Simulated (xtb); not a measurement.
# GFN2-xTB run of B2NH4F (SMILES BNBF)

Aim: the energy of B2NH4F. 

Program for the calculation: xtb 6.7.1.

2 further runs of the same task are left out: 2 set aside as unsound or not needed.

### Step 1. Starting point

The species is B2NH4F (8 atoms), meant as a singlet with charge 0. As SMILES, `BNBF`. The shape is that of a GFN2-xTB optimisation. This is one conformer, not always the lowest.

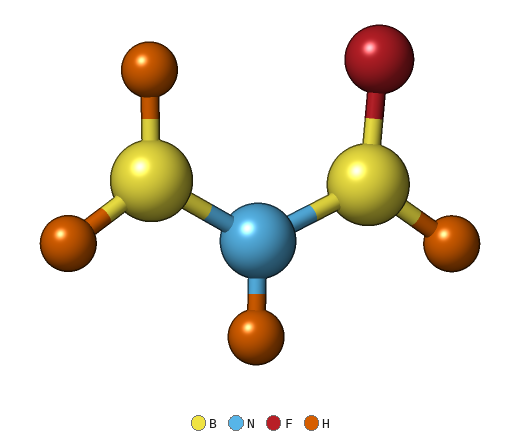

The structure, seen from a chosen angle (boron yellow, nitrogen blue, fluorine red, hydrogen orange).

### Step 2. A single-point energy at GFN2-xTB

File .CHRG:

```
0
```

File .UHF:

```
0
```

File xtb.inp:

```
$scc
   guess=sad
$end
```

File struc.xyz:

```xyz
8

B     -0.085080     1.198540    -0.465230
N      0.067570     0.142030     0.459010
B      0.048140    -1.249880     0.211260
F     -0.126980    -1.687630    -1.023150
H     -0.250480     0.944490    -1.591730
H     -0.041180     2.300360    -0.072390
H      0.207950     0.403660     1.424640
H      0.180060    -2.051570     1.057590
```

Command:

```sh
$ xtb struc.xyz --sp --gfn 2 --input xtb.inp --parallel 1 > run.log
```

Output:

```text
* xtb version 6.7.1
[...]
          :  # basis functions                  20          :
[...]
          :  # electrons                        22          :
[...]
          :  Hamiltonian                  GFN2-xTB          :
[...]
          :  net charge                          0          :
          :  unpaired electrons                  0          :
[...]
   *** convergence criteria satisfied after 11 iterations ***
[...]
         ::                     SUMMARY                     ::
         :::::::::::::::::::::::::::::::::::::::::::::::::::::
         :: total energy             -12.267764591073 Eh    ::
         :: gradient norm              0.000316716814 Eh/a0 ::
         :: HOMO-LUMO gap              4.630638883022 eV    ::
         ::.................................................::
         :: SCC energy               -12.373706377073 Eh    ::
         :: -> isotropic ES            0.061385616322 Eh    ::
         :: -> anisotropic ES          0.005819051037 Eh    ::
         :: -> anisotropic XC         -0.001368381425 Eh    ::
         :: -> dispersion             -0.002930707075 Eh    ::
         :: repulsion energy           0.105941786000 Eh    ::
         :: add. restraining           0.000000000000 Eh    ::
         :: total charge               0.000000000000 e     ::
         :::::::::::::::::::::::::::::::::::::::::::::::::::::
[...]
        11        2.0000           -0.4196793             -11.4201 (HOMO)
        12                         -0.2495064              -6.7894 (LUMO)
[...]
     #   Z          covCN         q      C6AA      α(0)
     1   5 B        2.724     0.254    17.627     7.035
     2   7 N        2.540    -0.281    27.295     7.759
     3   5 B        2.505     0.396    17.328     7.258
     4   9 F        0.722    -0.270    11.992     4.089
     5   1 H        0.940    -0.079     4.860     3.447
     6   1 H        0.939    -0.100     5.574     3.691
     7   1 H        0.860     0.170     1.273     1.767
     8   1 H        0.938    -0.090     5.208     3.568
[...]
     #   Z sym  total        # sym  WBO       # sym  WBO       # sym  WBO
 ---------------------------------------------------------------------------
     1   5 B    3.298 --     2 N    1.273     5 H    0.978     6 H    0.976
     2   7 N    3.516 --     1 B    1.273     3 B    1.235     7 H    0.949
     3   5 B    3.329 --     2 N    1.235     4 F    1.078     8 H    0.957
     4   9 F    1.161 --     3 B    1.078
     5   1 H    0.994 --     1 B    0.978
     6   1 H    0.990 --     1 B    0.976
     7   1 H    0.971 --     2 N    0.949
     8   1 H    0.992 --     3 B    0.957
 ---------------------------------------------------------------------------
[...]
molecular dipole:
                 x           y           z       tot (Debye)
 q only:        0.105       0.324       0.742
   full:        0.130       0.302       0.903       2.442
molecular quadrupole (traceless):
[...]
          | TOTAL ENERGY              -12.267764591073 Eh   |
          | GRADIENT NORM               0.000316716814 Eh/α |
          | HOMO-LUMO GAP               4.630638883022 eV   |
           -------------------------------------------------
[...]
```

Standard error:

```text
normal termination of xtb
```

It took 0.15 s on 1 thread of Intel Xeon at 2.50GHz (Skylake/Cascade Lake), shared host.

### Step 3. Summary of results

At GFN2-xTB:

```
                      quantity         value
                  total energy  -12.26776 Eh
                 dipole moment        2.44 D
                   HOMO energy     -11.42 eV
                   LUMO energy      -6.79 eV
                 HOMO–LUMO gap       4.63 eV
             dispersion energy  -7.69 kJ/mol
mean polarisability (D4 model)    38.6 bohr³
```
